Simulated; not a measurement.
# Nb3As2: one candidate of a structure search, part 2 of 4

Where does this trial cell of Nb3As2 go when cell and atoms are let free?

DFT PBE, scalar-relativistic, plane waves, PAW.

### Step 3. Rough relaxation on the coarse mesh

Contents of input.yaml:

```yaml
crystal:
  lattice:
    - [4.32024418, 0.0, 0.0]
    - [0.0, 4.32024418, 0.0]
    - [0.0, 0.0, 6.1623614]
  atoms:
    - { symbol: Nb, position: [0.0, 0.5, 0.0] }
    - { symbol: Nb, position: [0.5, 0.0, 0.0] }
    - { symbol: Nb, position: [0.5, 0.5, 0.5] }
    - { symbol: As, position: [0.5, 0.5, 0.0] }
    - { symbol: As, position: [0.0, 0.0, 0.5] }
basis:
  ecutwfc: 420
kpoints:
  mp_grid: { grid: [4, 4, 4] }
hamiltonian:
  xc: pbe
scf:
  occupations: { method: gaussian, width: 0.1 }
  lower_state_search: "off"
output:
  forces: true
  stress: true
  eigenvalues: true
relax:
  adjacent_minimum: "off"
  f_tol: 0.04
  max_steps: 70
  cell: { stress_tol: 0.4 }
```

The run is started by

```sh
> dft run input.yaml --threads 1 --pin off --max-ram 2560MiB --backend cpu --events-out ev --progress --plain --runs-dir out
```

Log:

```text
Warning: RAYON_NUM_THREADS=1 ignored (pool sized by the plan → 1); use --threads N
Engine: dft, x86_64-unknown-linux-gnu
Pseudopotentials: kind: paw
Pseudopotential: Nb, paw, valence charge 13, recommended cutoff 420 eV (normal), Nb.paw
Pseudopotential: As, paw, valence charge 15, recommended cutoff 420 eV (normal), As.paw
Functional definition: PBE
  parameter kappa = 0.804
  parameter beta = 0.06672455060314922
  exchange = pbe_x(kappa = kappa, mu = beta*pi^2/3)
  correlation = pbe_c(beta = beta)
Crystal: 5 atoms, lattice volume = 115.017 Å³
Basis set: ecut = 420 eV, 2245 PW (Γ), exchange–correlation on 60×60×90 points (8 copies of the dense FFT grid, shifted against one another)
Bands: 42, of which v1, the nominal top of the filled ones, is band 35 counted from 1 (34 counted from 0)
Symmetry: 16 space group operations
Space group: P4/mmm (ITA 123), of the structure as read, at distance tolerance 4.9e-5 Å
k-points: 18 of 64
Non-local potential: Nb, projectors of the file, l = 0: 3, l = 1: 2, l = 2: 2, l = 3: 1
Non-local potential: As, projectors of the file, l = 0: 2, l = 1: 2, l = 2: 3, l = 3: 1
PAW form: soft (Blöchl's): semilocal exchange-correlation on the pseudo side does not see the compensation charge
PAW one-centre angular grid: Nb, 590 points (default); XC on 64 Gauss nodes
PAW one-centre angular grid: As, 590 points (default); XC on 64 Gauss nodes
Initial density: superposition of atomic densities (neutral atoms: chi_scale 0, normalization atom), corrected by the library's trained network
Initial wavefunctions: pseudopotential atomic-orbital guess
Functional: x = pbe(κ = 0.804, μ = 0.2195149727645171), c = pbe(β = 0.06672455060314922)
SCF iter   1: F=—  HF=-23360.800131 eV  |F-HF|=—  |Δ(HF+E_count)|=         —  Δρ=8.99e-3  dr2=1.78e-1  ethr=1.77e-3  ⟨swp⟩=5.8  Hψ=3012  notcnv=0
preconditioner: auto → Kerker (q_TF=auto, 2.506 Å⁻¹)  [metal: Δε(μ)=0.009 eV  Ē_g=4.971 eV  σ=0.100 eV  W_gap=0.05  n_scr=36 (ndim 8)  ℏωp=17.3 eV  f_vac=0.000  D(μ)=5.70/eV (n_scr^D=48)]
SCF iter   2: F=—  HF=-23360.786416 eV  |F-HF|=—  |Δ(HF+E_count)|=   1.37e-2  Δρ=4.92e-3  dr2=5.13e-2  ethr=2.58e-4  ⟨swp⟩=1.0  Hψ=900  notcnv=0
SCF iter   3: F=—  HF=-23360.781662 eV  |F-HF|=—  |Δ(HF+E_count)|=   4.75e-3  Δρ=8.68e-4  dr2=1.33e-3  ethr=7.44e-5  ⟨swp⟩=1.8  Hψ=760  notcnv=0
SCF iter   4: F=—  HF=-23360.781573 eV  |F-HF|=—  |Δ(HF+E_count)|=   8.91e-5  Δρ=2.30e-4  dr2=7.07e-5  ethr=1.93e-6  ⟨swp⟩=2.0  Hψ=1295  notcnv=0
SCF iter   5: F=—  HF=-23360.781503 eV  |F-HF|=—  |Δ(HF+E_count)|=   7.03e-5  Δρ=1.29e-4  dr2=1.86e-5  ethr=1.02e-7  ⟨swp⟩=2.0  Hψ=1283  notcnv=0
SCF iter   6: F=—  HF=-23360.781550 eV  |F-HF|=—  |Δ(HF+E_count)|=   4.77e-5  Δρ=3.55e-5  dr2=1.74e-6  ethr=2.69e-8  ⟨swp⟩=2.1  Hψ=913  notcnv=0
SCF iter   7: F=—  HF=-23360.781551 eV  |F-HF|=—  |Δ(HF+E_count)|=   1.39e-7  Δρ=1.06e-5  dr2=2.03e-7  ethr=2.52e-9  ⟨swp⟩=2.0  Hψ=1213  notcnv=0
SCF iter   8: F=-23360.781551 eV  HF=-23360.781551 eV  |F-HF|=6.63e-8  |Δ(HF+E_count)|=   1.97e-8  Δρ=4.04e-6  dr2=3.17e-8  ethr=1.45e-10  ⟨swp⟩=8.4  Hψ=2964  notcnv=0
SCF 1 converged in 8 iterations: F = -23360.781551 eV  dr2 = 3.17e-8
relax step   1: F+E_penalty+E_count = -23360.78155054 eV  Δ(F+E_penalty+E_count) = +0.000e0 eV  max|allowed force component| = 2.824e-29 eV/Å  Δτ_max = 0.0000 Å  P = +12.239 GPa  Ω = 115.017 Å³  (8 SCF iters, dr2 threshold 1.00e-7 eV, accepted)
Crystal: 5 atoms, lattice volume = 118.949 Å³
Basis set: ecut = 420 eV, 2339 PW (Γ), exchange–correlation on 60×60×90 points (8 copies of the dense FFT grid, shifted against one another)
Initial density: handed on by an earlier stage of this run
Initial wavefunctions: those handed on with the density
iter 1 solved again at ethr=8.79e-4 eV; its pass at ethr=3.10e-3 eV (dr2=6.06e-1 eV) is discarded
SCF iter   1: F=—  HF=-23362.804812 eV  |F-HF|=—  |Δ(HF+E_count)|=         —  Δρ=1.22e-2  dr2=6.07e-1  ethr=8.79e-4  ⟨swp⟩=1.0  Hψ=4443  notcnv=0
preconditioner: auto → Kerker (q_TF=auto, 2.492 Å⁻¹)  [metal: Δε(μ)=0.015 eV  Ē_g=4.760 eV  σ=0.100 eV  W_gap=0.09  n_scr=28 (ndim 8)  ℏωp=17.0 eV  f_vac=0.000  D(μ)=6.16/eV (n_scr^D=56)]
SCF iter   2: F=—  HF=-23362.765585 eV  |F-HF|=—  |Δ(HF+E_count)|=   3.92e-2  Δρ=6.52e-3  dr2=1.75e-1  ethr=8.79e-4  ⟨swp⟩=1.0  Hψ=756  notcnv=0
SCF iter   3: F=—  HF=-23362.749654 eV  |F-HF|=—  |Δ(HF+E_count)|=   1.59e-2  Δρ=1.24e-3  dr2=4.74e-3  ethr=2.54e-4  ⟨swp⟩=2.1  Hψ=1025  notcnv=0
SCF iter   4: F=—  HF=-23362.747391 eV  |F-HF|=—  |Δ(HF+E_count)|=   2.26e-3  Δρ=6.61e-4  dr2=7.27e-4  ethr=6.87e-6  ⟨swp⟩=2.0  Hψ=1288  notcnv=0
SCF iter   5: F=—  HF=-23362.747364 eV  |F-HF|=—  |Δ(HF+E_count)|=   2.72e-5  Δρ=1.97e-4  dr2=6.44e-5  ethr=1.05e-6  ⟨swp⟩=2.6  Hψ=1338  notcnv=0
SCF iter   6: F=—  HF=-23362.747432 eV  |F-HF|=—  |Δ(HF+E_count)|=   6.85e-5  Δρ=7.16e-5  dr2=9.05e-6  ethr=9.33e-8  ⟨swp⟩=2.0  Hψ=1321  notcnv=0
SCF iter   7: F=—  HF=-23362.747427 eV  |F-HF|=—  |Δ(HF+E_count)|=   4.81e-6  Δρ=3.40e-5  dr2=1.56e-6  ethr=1.31e-8  ⟨swp⟩=2.0  Hψ=1317  notcnv=0
SCF iter   8: F=-23362.747427 eV  HF=-23362.747427 eV  |F-HF|=1.69e-8  |Δ(HF+E_count)|=   1.51e-7  Δρ=7.79e-6  dr2=9.25e-8  ethr=7.25e-10  ⟨swp⟩=7.2  Hψ=3353  notcnv=0
SCF 2 converged in 8 iterations: F = -23362.747427 eV  dr2 = 9.25e-8
relax step   2: F+E_penalty+E_count = -23362.74742746 eV  Δ(F+E_penalty+E_count) = -1.966e0 eV  max|allowed force component| = 2.335e-29 eV/Å  Δτ_max = 0.0000 Å  P = +0.830 GPa  Ω = 118.949 Å³  energy of the carried Pulay correction = -6.900e-4 eV  (8 SCF iters, dr2 threshold 5.00e-7 eV, accepted)
Crystal: 5 atoms, lattice volume = 116.336 Å³
Basis set: ecut = 420 eV, 2283 PW (Γ), exchange–correlation on 60×60×90 points (8 copies of the dense FFT grid, shifted against one another)
iter 1 solved again at ethr=1.11e-4 eV; its pass at ethr=3.10e-3 eV (dr2=7.66e-2 eV) is discarded
SCF iter   1: F=—  HF=-23363.717199 eV  |F-HF|=—  |Δ(HF+E_count)|=         —  Δρ=5.75e-3  dr2=7.79e-2  ethr=1.11e-4  ⟨swp⟩=1.1  Hψ=4470  notcnv=0
preconditioner: auto → Kerker (q_TF=auto, 2.501 Å⁻¹)  [metal: Δε(μ)=0.052 eV  Ē_g=4.862 eV  σ=0.100 eV  W_gap=0.27  n_scr=28 (ndim 8)  ℏωp=17.2 eV  f_vac=0.000  D(μ)=6.47/eV (n_scr^D=64)]
SCF iter   2: F=—  HF=-23363.707653 eV  |F-HF|=—  |Δ(HF+E_count)|=   9.55e-3  Δρ=3.40e-3  dr2=2.88e-2  ethr=1.11e-4  ⟨swp⟩=1.0  Hψ=756  notcnv=0
SCF iter   3: F=—  HF=-23363.702592 eV  |F-HF|=—  |Δ(HF+E_count)|=   5.06e-3  Δρ=6.77e-4  dr2=6.48e-4  ethr=4.18e-5  ⟨swp⟩=2.2  Hψ=1209  notcnv=0
SCF iter   4: F=—  HF=-23363.702187 eV  |F-HF|=—  |Δ(HF+E_count)|=   4.05e-4  Δρ=4.16e-4  dr2=2.76e-4  ethr=9.39e-7  ⟨swp⟩=2.0  Hψ=1322  notcnv=0
SCF iter   5: F=—  HF=-23363.702229 eV  |F-HF|=—  |Δ(HF+E_count)|=   4.28e-5  Δρ=1.42e-4  dr2=3.76e-5  ethr=4.01e-7  ⟨swp⟩=2.1  Hψ=1061  notcnv=0
SCF iter   6: F=—  HF=-23363.702224 eV  |F-HF|=—  |Δ(HF+E_count)|=   5.04e-6  Δρ=4.32e-5  dr2=3.08e-6  ethr=5.45e-8  ⟨swp⟩=2.0  Hψ=1320  notcnv=0
SCF iter   7: F=—  HF=-23363.702224 eV  |F-HF|=—  |Δ(HF+E_count)|=   7.47e-7  Δρ=1.91e-5  dr2=5.44e-7  ethr=7.25e-10  ⟨swp⟩=7.2  Hψ=3781  notcnv=0
SCF iter   8: F=-23363.702224 eV  HF=-23363.702224 eV  |F-HF|=1.85e-8  |Δ(HF+E_count)|=   2.87e-8  Δρ=5.95e-6  dr2=4.82e-8  ethr=7.25e-10  ⟨swp⟩=4.9  Hψ=2787  notcnv=0
the search or the solves at the SCF's close seem to have found levels that the self-consistency loop had missed (the run counts 1). By its estimate they hold under 1e-12 electrons; where the run keeps them, the occupations were computed again with them
SCF 3 converged in 8 iterations: F = -23363.702224 eV  dr2 = 4.82e-8
relax step   3: F+E_penalty+E_count = -23363.70222361 eV  Δ(F+E_penalty+E_count) = -9.548e-1 eV  max|allowed force component| = 1.104e-29 eV/Å  Δτ_max = 0.0000 Å  P = -1.395 GPa  Ω = 116.336 Å³  energy of the carried Pulay correction = -3.449e-4 eV  (8 SCF iters, dr2 threshold 5.00e-7 eV, accepted)
[... 13 lines left out ...]
relax step   4: F+E_penalty+E_count = -23364.45665465 eV  Δ(F+E_penalty+E_count) = -7.544e-1 eV  max|allowed force component| = 1.254e-29 eV/Å  Δτ_max = 0.0000 Å  P = -0.557 GPa  Ω = 111.521 Å³  energy of the carried Pulay correction = +3.721e-4 eV  (8 SCF iters, dr2 threshold 5.00e-7 eV, accepted)
[... 13 lines left out ...]
relax step   5: F+E_penalty+E_count = -23365.05954857 eV  Δ(F+E_penalty+E_count) = -6.029e-1 eV  max|allowed force component| = 4.233e-28 eV/Å  Δτ_max = 0.0000 Å  P = +0.768 GPa  Ω = 107.661 Å³  energy of the carried Pulay correction = +9.601e-4 eV  (8 SCF iters, dr2 threshold 5.00e-7 eV, accepted)
[... 12 lines left out ...]
relax step   6: F+E_penalty+E_count = -23365.22019877 eV  Δ(F+E_penalty+E_count) = -1.607e-1 eV  max|allowed force component| = 3.471e-30 eV/Å  Δτ_max = 0.0000 Å  P = +0.343 GPa  Ω = 107.363 Å³  energy of the carried Pulay correction = +9.754e-4 eV  (7 SCF iters, dr2 threshold 5.00e-7 eV, accepted)
[... 11 lines left out ...]
relax step   7: F+E_penalty+E_count = -23365.22643232 eV  Δ(F+E_penalty+E_count) = -6.234e-3 eV  max|allowed force component| = 3.313e-30 eV/Å  Δτ_max = 0.0000 Å  P = +0.064 GPa  Ω = 107.583 Å³  energy of the carried Pulay correction = +9.315e-4 eV  (6 SCF iters, dr2 threshold 5.00e-7 eV, accepted)
[... 12 lines left out ...]
relax step   8: F+E_penalty+E_count = -23365.23050753 eV  Δ(F+E_penalty+E_count) = -4.075e-3 eV  max|allowed force component| = 2.367e-30 eV/Å  Δτ_max = 0.0000 Å  P = +0.131 GPa  Ω = 107.583 Å³  stress off target by 4.08e-1 GPa  SCF on the basis re-selected at this cell (its energy is not comparable with the rows above)  (6 SCF iters)
[... 12 lines left out ...]
relax step   9: F+E_penalty+E_count = -23365.23142276 eV  Δ(F+E_penalty+E_count) = -9.152e-4 eV  max|allowed force component| = 1.388e-29 eV/Å  Δτ_max = 0.0000 Å  P = +0.012 GPa  Ω = 107.691 Å³  energy of the carried Pulay correction = -1.552e-5 eV  (6 SCF iters, dr2 threshold 4.16e-7 eV, accepted)
iter 1 solved again at ethr=2.31e-8 eV; its pass at ethr=3.10e-3 eV (dr2=1.59e-5 eV) is discarded
SCF iter   1: F=—  HF=-23365.231303 eV  |F-HF|=—  |Δ(HF+E_count)|=         —  Δρ=5.80e-6  dr2=1.27e-8  ethr=2.31e-8  ⟨swp⟩=3.5  Hψ=4841  notcnv=0
preconditioner: auto → Kerker (q_TF=auto, 2.533 Å⁻¹)  [metal: Δε(μ)=0.024 eV  Ē_g=5.159 eV  σ=0.100 eV  W_gap=0.14  n_scr=26 (ndim 8)  ℏωp=17.9 eV  f_vac=0.000  D(μ)=9.59/eV (n_scr^D=122)]
SCF iter   2: F=—  HF=-23365.231464 eV  |F-HF|=—  |Δ(HF+E_count)|=   1.62e-4  Δρ=3.19e-6  dr2=3.97e-9  ethr=1.83e-11  ⟨swp⟩=3.0  Hψ=1533  notcnv=0
iter 3 did not close the SCF: its close was put off for the readings that it lacked (scf_convergence_deferred on its scf_iter line)
SCF iter   3: F=-23365.231464 eV  HF=-23365.231464 eV  |F-HF|=2.22e-10  |Δ(HF+E_count)|=   2.05e-9  Δρ=1.56e-6  dr2=1.37e-9  ethr=5.76e-12  ⟨swp⟩=1.0  Hψ=756  notcnv=0
iter 4 did not close the SCF: its close was put off for the readings that it lacked (scf_convergence_deferred on its scf_iter line)
SCF iter   4: F=-23365.231464 eV  HF=-23365.231464 eV  |F-HF|=1.46e-11  |Δ(HF+E_count)|=  6.15e-10  Δρ=2.36e-7  dr2=6.27e-11  ethr=1.98e-12  ⟨swp⟩=2.1  Hψ=930  notcnv=0
iter 5 did not close the SCF: its close was put off for the readings that it lacked (scf_convergence_deferred on its scf_iter line)
SCF iter   5: F=-23365.231464 eV  HF=-23365.231464 eV  |F-HF|=7.28e-12  |Δ(HF+E_count)|=  7.28e-12  Δρ=6.54e-8  dr2=7.08e-12  ethr=1.00e-12  ⟨swp⟩=1.0  Hψ=756  notcnv=0
iter 6 did not close the SCF: its close was put off for the readings that it lacked (scf_convergence_deferred on its scf_iter line)
SCF iter   6: F=-23365.231464 eV  HF=-23365.231464 eV  |F-HF|=3.64e-12  |Δ(HF+E_count)|=  3.64e-12  Δρ=2.47e-8  dr2=1.11e-12  ethr=1.00e-12  ⟨swp⟩=1.0  Hψ=756  notcnv=0
SCF iter   7: F=-23365.231464 eV  HF=-23365.231464 eV  |F-HF|=0.00e0  |Δ(HF+E_count)|=  3.64e-12  Δρ=1.25e-8  dr2=1.52e-13  ethr=1.00e-12  ⟨swp⟩=2.1  Hψ=1729  notcnv=0
SCF 10 converged in 7 iterations: F = -23365.231464 eV  dr2 = 1.52e-13
relax step  10: F+E_penalty+E_count = -23365.23146418 eV  Δ(F+E_penalty+E_count) = -4.142e-5 eV  max|allowed force component| = 1.404e-29 eV/Å  Δτ_max = 0.0000 Å  P = +0.012 GPa  Ω = 107.691 Å³  stress off target by 1.35e-2 GPa  SCF on the basis re-selected at this cell (its energy is not comparable with the rows above)  (7 SCF iters)
basis re-selected at this cell: Δ(F+E_penalty+E_count) = -4.142e-5 eV, ΔP = -0.000 GPa vs the last step (what re-selecting the basis moved, of the pressure what is left beyond the Pulay correction that the steps carried, after the strain that the cell walked since its last selection, with what the two solves' SCF thresholds leave and, on support functions, any second-order correction that the steps lacked; it is no measure of the basis error at this ecutwfc). This SCF's stress stands 1.35e-2 GPa from its target on what of the cell is left free (relax.cell.stress_tol is 4.00e-1 GPa) and its largest allowed force component is 1.40e-29 eV/Å (relax.f_tol is 4.00e-2 eV/Å): within both
SCF converged after 7 iterations
Free energy (F): -23365.231464 eV
Harris-Foulkes:  -23365.231464 eV  (|F-HF|=0.00e0)
Internal energy: -23365.183522 eV  (E = F + TS)
E sigma→0 (E₀):  -23365.207493 eV
Entropy (-TS):   -0.047942 eV (-9.588 meV/atom)
Fermi energy:    13.044042 eV
--- Per-component energies (eV) ---
  E_band       = -802.454285
  E_kinetic    = 1384.248299
  E_local      = -6339.447260  (includes V_loc(G=0)·N_el)
  E_nonlocal   = -977.796709
  E_hartree    = 2890.677764
  E_xc         = -680.860167
  E_vxc        = -791.868899  (∫ρ·V_xc dr)
  E_paw        = -12891.666754  (= ΣΔE_a)
  E_vpaw       = 141.054704  (= ΣTr[D̂ρ^β])
  E_aug_tail   = 0.000036  (compensation charges beyond the density's cutoff)
  E_ewald      = -6750.338730
  E_smearing   = -0.047942  (= −TS)
  E_closure    = 0.000000  (closes the sum)
  Σ components = -23365.231464   (vs F -23365.231464, Δ=0.00e0)
--- Forces (eV/Å), atoms counted from 1 ---
  atom   1  Nb     0.00000000    -0.00000000     0.00000000
  atom   2  Nb     0.00000000     0.00000000     0.00000000
  atom   3  Nb     0.00000000     0.00000000     0.00000000
  atom   4  As     0.00000000     0.00000000     0.00000000
  atom   5  As    -0.00000000    -0.00000000     0.00000000
  max |Σ_I F_I| component: 2.48e-29 eV/Å
--- Stress (GPa, compression-positive) ---
        0.013468       0.000000       0.000000
        0.000000       0.013468       0.000000
        0.000000       0.000000       0.009318
  P = ⅓ Tr σ = 0.0121 GPa (0.121 kbar)
--- Band table (eV; the first three rows and the last of 18) ---
  k-point 0: bands = ["-42.1415", "-42.0938", "-42.0937", "-22.8569", "-22.8569", "-22.8569", "-22.8560", "-22.8560", "-22.4232", "-22.4232", "-22.3606", "-22.3606", "-22.3606", "-18.4095", "-18.4094", "-18.4094", "-18.1511", "-18.1511", "-18.1510", "-18.0992", "-18.0992", "-18.0992", "-0.0156", "2.5157", "10.4042", "10.4045", "10.4045", "10.6487", "10.6487", "10.6487", "11.2194", "11.2195", "12.1841", "12.6231", "12.6232", "12.6232", "13.7599", "13.7600", "13.8895", "13.8897", "13.8897", "15.7310"]
  k-point 1: bands = ["-42.1352", "-42.0993", "-42.0937", "-22.8570", "-22.8570", "-22.8569", "-22.8560", "-22.8559", "-22.4508", "-22.4232", "-22.3617", "-22.3617", "-22.3606", "-18.3903", "-18.3903", "-18.3530", "-18.1570", "-18.1570", "-18.1525", "-18.1316", "-18.1106", "-18.1106", "0.3358", "2.6016", "8.9517", "9.9755", "10.0769", "10.0769", "10.4998", "10.4998", "10.7719", "11.6614", "11.9971", "12.9394", "12.9394", "13.4704", "13.6143", "13.7874", "14.6353", "14.6353", "15.1435", "15.5871"]
  k-point 2: bands = ["-42.1255", "-42.1083", "-42.0936", "-22.8570", "-22.8570", "-22.8569", "-22.8560", "-22.8559", "-22.4780", "-22.4232", "-22.3629", "-22.3629", "-22.3606", "-18.3682", "-18.3682", "-18.2625", "-18.1984", "-18.1682", "-18.1682", "-18.1539", "-18.1198", "-18.1198", "0.7668", "2.6637", "7.9456", "8.9150", "9.8484", "9.8484", "10.3392", "10.3392", "10.9167", "12.3681", "12.9599", "13.0566", "13.2129", "13.2129", "13.3267", "13.8051", "14.2606", "15.5491", "15.5491", "15.8003"]
  k-point 17: bands = ["-42.1081", "-42.1080", "-42.1080", "-22.8569", "-22.8569", "-22.8569", "-22.8558", "-22.8558", "-22.5024", "-22.5024", "-22.3652", "-22.3652", "-22.3652", "-18.6709", "-18.2742", "-18.2742", "-18.2742", "-18.0656", "-18.0656", "-18.0655", "-18.0510", "-18.0509", "2.5350", "2.7843", "6.9497", "6.9497", "6.9497", "10.4082", "10.4082", "10.4083", "12.4809", "12.4809", "12.4811", "12.6953", "12.6953", "12.6954", "13.0163", "14.4683", "14.4685", "15.5971", "15.5973", "15.5973"]
--- Relaxed structure (8 steps of the walk, 8 accepted, 2 SCFs on fresh bases) ---
  F+E_penalty+E_count = -23365.23146418 eV   max|allowed force component| = 1.404e-29 eV/Å   (the final SCF, on the basis selected at the relaxed cell)
  cell:  # Å, volume = 107.6907 Å³
    - [4.75761074416416, -1.1120924321885174e-33, 0.0]
    - [-1.1120924321885174e-33, 4.75761074416416, 0.0]
    - [0.0, 0.0, 4.757735469696744]
  atoms:
    - { symbol: Nb, position: [-7.579333313633594e-36, 0.5, 0.0] }
    - { symbol: Nb, position: [0.5, -2.5902948429706977e-36, 0.0] }
    - { symbol: Nb, position: [0.5, 0.5, 0.49999999999999994] }
    - { symbol: As, position: [0.5, 0.5, 0.0] }
    - { symbol: As, position: [-1.1453891986312451e-35, 2.6555963936338262e-36, 0.49999999999999994] }
```

It took 43 s on 1 thread of Intel Xeon Platinum 8375C at 2.90GHz (Ice Lake), shared host; peak memory 0.48 GiB.

Relaxation path:

```csv
step,energy from step 1 (eV/cell),largest force component (eV/Å),pressure (GPa),volume (Å³)
1,0.0000,0.0000,12.24,115.02
2,-1.9659,0.0000,0.83,118.95
3,-2.9207,0.0000,-1.40,116.34
4,-3.6751,0.0000,-0.56,111.52
5,-4.2780,0.0000,0.77,107.66
6,-4.4386,0.0000,0.34,107.36
7,-4.4449,0.0000,0.06,107.58
8,-4.4490,0.0000,0.13,107.58
9,-4.4499,0.0000,0.01,107.69
10,-4.4499,0.0000,0.01,107.69
```

Step 1 is the start. Steps 8, 10 each repeat the geometry before them on a plane-wave basis chosen anew, so the energy can jump there without any move.

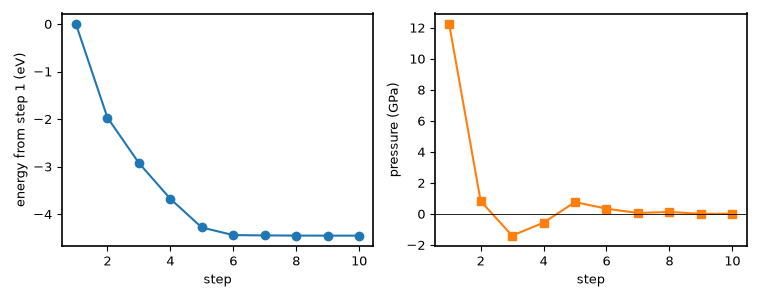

Energy and pressure along the relaxation.

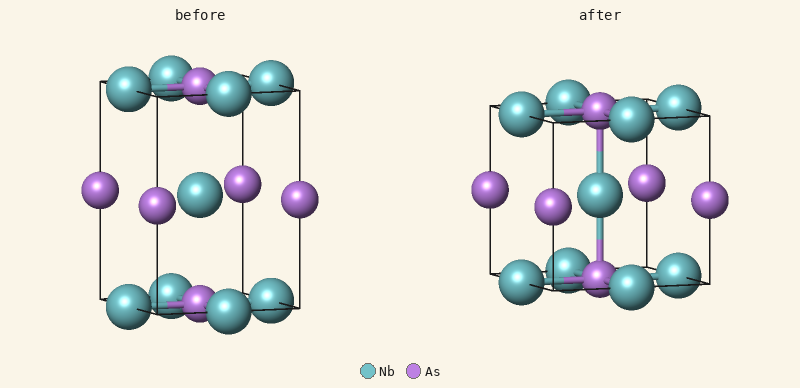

The structure before (left) and after (right) the relaxation, drawn at the same scale.

|  | before | after | change |
| --- | --- | --- | --- |
| a (Å) | 4.320 | 4.758 | +10.1 % |
| b (Å) | 4.320 | 4.758 | +10.1 % |
| c (Å) | 6.162 | 4.758 | -22.8 % |
| volume (Å³/atom) | 23.00 | 21.54 | -6.4 % |
| shortest distance (Å) | 2.160 | 2.379 | +10.1 % |
| space group (0.01 Å) | P4/mmm | Pm-3m | changed |

[end of part 2 of 4]
